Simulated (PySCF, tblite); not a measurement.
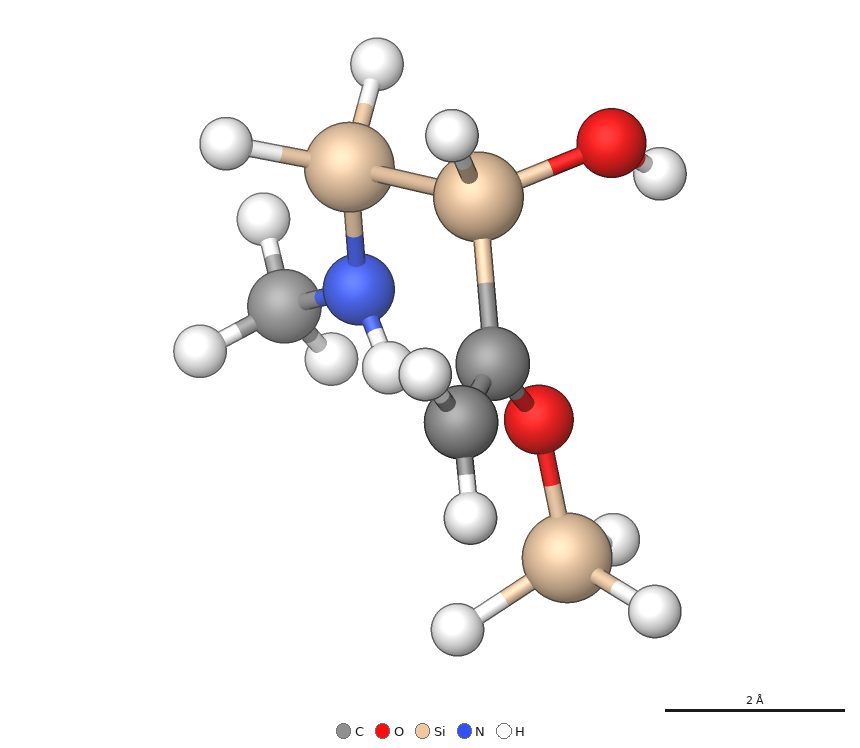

A ball-and-stick model of a molecule.

Computed geometry: GFN2-xTB optimisation. A GFN2-xTB frequency run at this geometry shows a minimum.

Question: Which formula does it have?

Answer: C₃H₁₃NO₂Si₃, 22 atoms: 3 carbon, 13 hydrogen, 1 nitrogen, 2 oxygen and 3 silicon.

Question: Name functional groups in it.

Answer: Among them: alkene, Si–H bond, Si–O bond, Si–N bond.

The parts below concern this one geometry. Atoms keep their numbers from picture to picture.

### Geometry

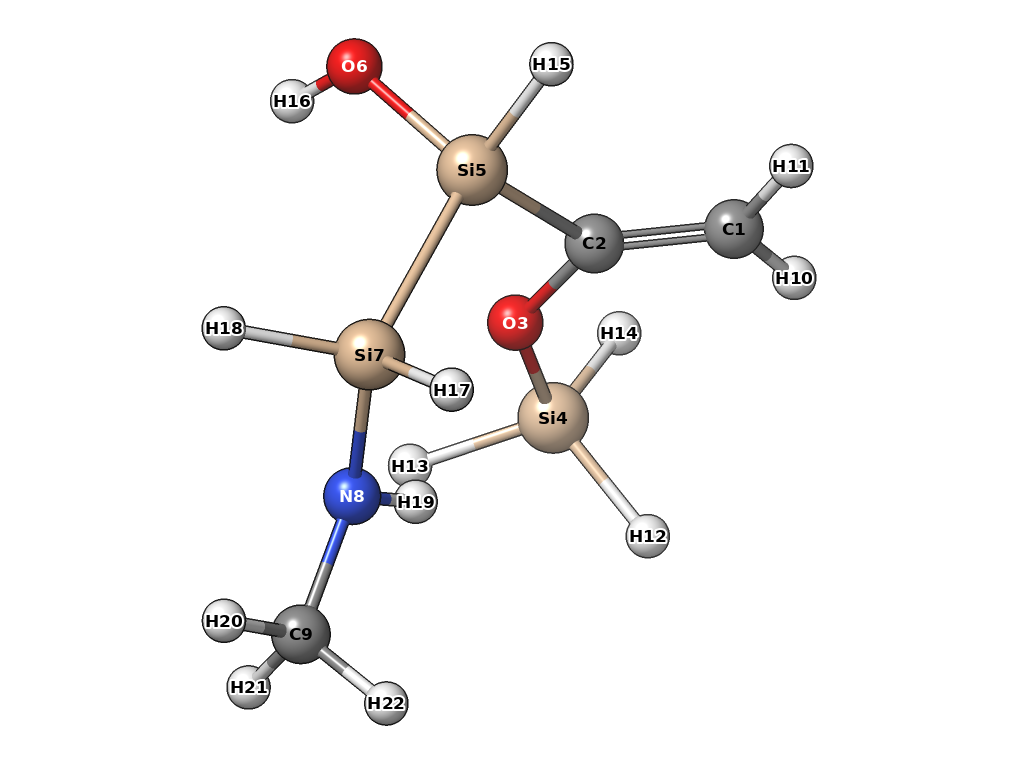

Atoms carry their numbers in the input. A GFN2-xTB frequency run at this geometry shows a minimum.

What are the angles C1–C2–O3, C1–C2–Si5, C2–C1–H10, C2–O3–Si4, O3–Si4–H13, Si5–O6–H16, Si5–Si7–H17, Si7–Si5–H15, Si7–N8–C9, Si7–N8–H19, N8–C9–H21, C9–N8–H19?

```tsv
angle	degrees
C1–C2–O3	122.7
C1–C2–Si5	128.1
C2–C1–H10	122.5
C2–O3–Si4	134.2
O3–Si4–H13	98.8
Si5–O6–H16	121.2
Si5–Si7–H17	111.4
Si7–Si5–H15	117.5
Si7–N8–C9	123.8
Si7–N8–H19	119.2
N8–C9–H21	110.5
C9–N8–H19	111.9
```

### NMR shielding

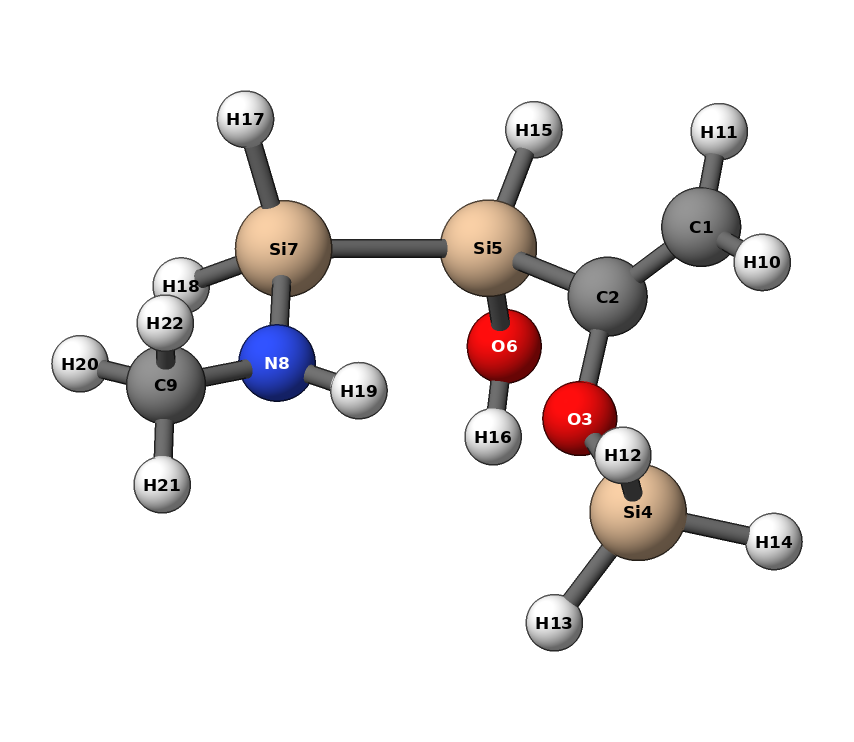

A GFN2-xTB frequency run at this geometry shows a minimum. Properties computed with GIAO PBE0/pcSseg-1 NMR shielding, non-relativistic, gas phase (PySCF 2.14.0). Principal shieldings σ11 ≤ σ22 ≤ σ33, span Ω = σ33 − σ11, skew κ = 3(σiso − σ22)/Ω.

Give the shielding tensors of the N atoms.

```csv
atom,σ11,σ22,σ33,σiso,Ω,κ
N8,226.7,257.0,320.8,268.2,94.1,0.36
```

Shieldings and span in ppm.

### Quadrupole coupling

A GFN2-xTB frequency run at this geometry shows a minimum. Electric field gradients from the ground-state density, PBE0/pcSseg-1 (PySCF 2.14.0), non-relativistic apart from any core potentials.

Give the largest field-gradient component, the quadrupole coupling constant and the asymmetry for 17O at O3 (Q = −25.6 mb), 17O at O6 (Q = −25.6 mb), 14N at N8 (Q = 20.44 mb).

| atom | V_zz (a.u.) | e²qQ/h (MHz) | η |
| --- | --- | --- | --- |
| O3 | 1.594 | −9.59 | 0.05 |
| O6 | 1.494 | −8.99 | 0.56 |
| N8 | −1.077 | −5.17 | 0.33 |

### Dipole moment

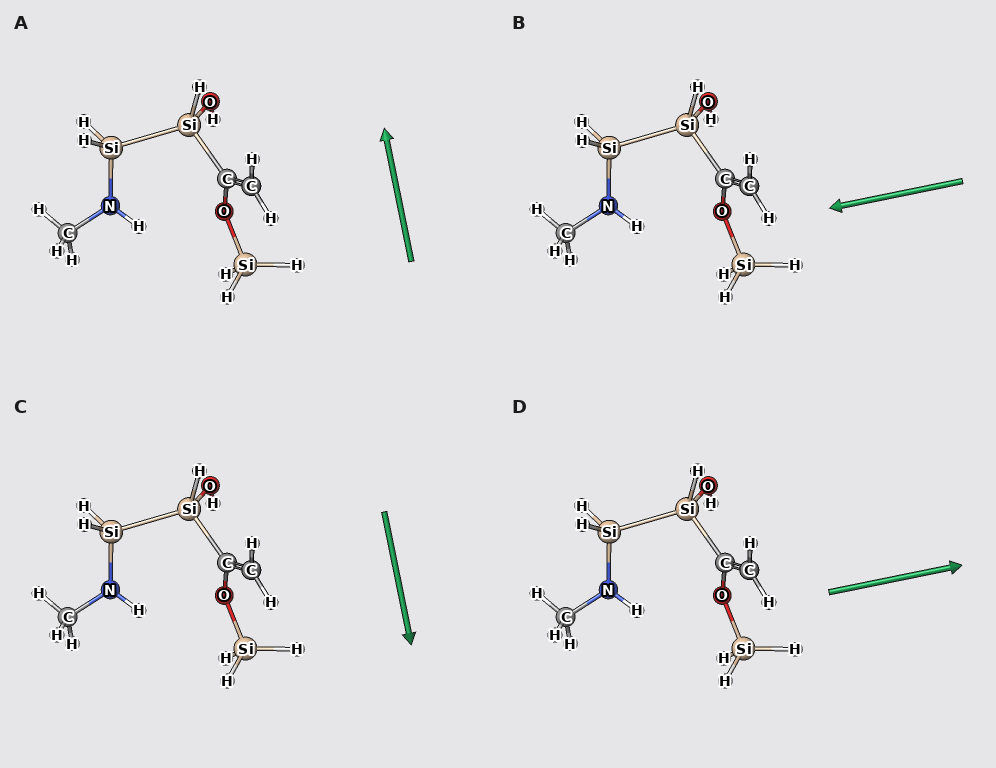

The same molecule four times, each with an arrow. A GFN2-xTB frequency run at this geometry shows a minimum. Properties computed with PBE0/pcSseg-1, gas phase (PySCF 2.14.0).

Question: Which arrow points along the dipole moment, from the negative to the positive end?

Answer: C. The dipole moment is 2.73 D.

The geometry is semi-empirical. Around Si such bond lengths and angles can be off by a tenth of an ångström or more and by several degrees, and values that hang on the shape move with them.

Wall time with 22 atoms in the input: PBE0/pcSseg-1 NMR shielding in PySCF, 99 s, on one thread of Arm Neoverse N1. The hosts were shared with other jobs, which can slow a run.
